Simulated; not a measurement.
LaN: Wannier-function calculation

The run: Wannier-function calculation of LaN (2 atoms in the cell). Method and program: DFT, PBE, plane waves, PAW.

The structure was built on a prototype by a generator. The geometry comes from this level: r2SCAN.

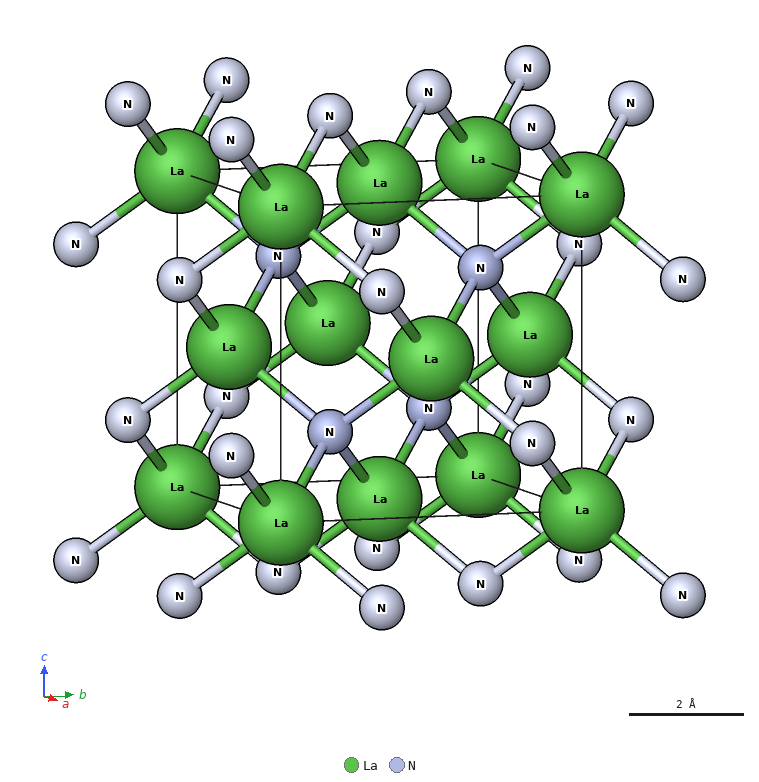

**Figure 1.** The structure (ball-and-stick view of the cell 4 times as large as that of the calculation, set on its symmetry axes, seen slightly off an axis; neighbours outside the cell are drawn fainter). An atom can appear more than once, as a periodic image. Near neighbours in the periodic cell (some may lie outside the picture): La has 4 N at 2.43 Å; N has 4 La at 2.43 Å.

The input:
```yaml
crystal:
  lattice:
    - [0.0, 2.8023844612, 2.8023844612]
    - [2.8023844612, 0.0, 2.8023844612]
    - [2.8023844612, 2.8023844612, 0.0]
  atoms:
    - { symbol: La, position: [0.0, 0.0, 0.0] }
    - { symbol: "N", position: [0.25, 0.25, 0.25] }
kpoints:
  mp_grid: { grid: [6, 6, 6] }
  band_path:
    path:
      - [[0.0, 0.0, 0.0], [-0.5, -0.5, -7.818377544147e-34], [-0.375, -0.375, 0.25]]
      - [[-0.375, -8.143921551472e-17, 0.375], [0.0, 0.0, 0.0], [9.332327562434e-18, 9.332327562434e-18, 0.5], [-0.5, -0.25, 0.25], [-0.5, -0.5, -7.818377544147e-34]]
    npoints: 10
hamiltonian:
  xc: pbe
scf:
  occupations: { method: fixed }
  n_extra_bands: 6
output:
  forces: false
  stress: false
  eigenvalues: true
  wannier:
    kmesh: [6, 6, 6]
    projections: [{ species: "N", l: p, shell: 2 }]
    minimise: true
    write_hr: true
    conv_tol: 1.0e-08
    max_iter: 1000
    disentanglement: { window: [16.41, 1.24] }
```

Launched with:
```bash
dft run input.yaml --threads 4 --pin off --max-ram 3686MiB --backend cpu --events-out ev --progress --plain --runs-dir out
```

Output:
```
Error: invalid value for `output.wannier.disentanglement.window`: [16.41, 1.24] eV must be finite with min < max
```

What the run reported:

- outcome: refused by the program
- space group (tolerance 0.01 Å): F-43m (216)
- hardware: 4 threads of Arm Neoverse V1, 24 GiB of memory available, shared host

What went wrong:

Some settings of this run were drawn to be unusual or wrong. The program refused the input: “invalid value for `output.wannier.disentanglement.window`: [16.41, 1.24] eV must be finite with min < max”

Time and hardware: the run behind this (2 atoms in its input) lasted 0.1 s of wall time on 4 threads of Arm Neoverse V1. The machine was shared with other jobs. The program was a development build.
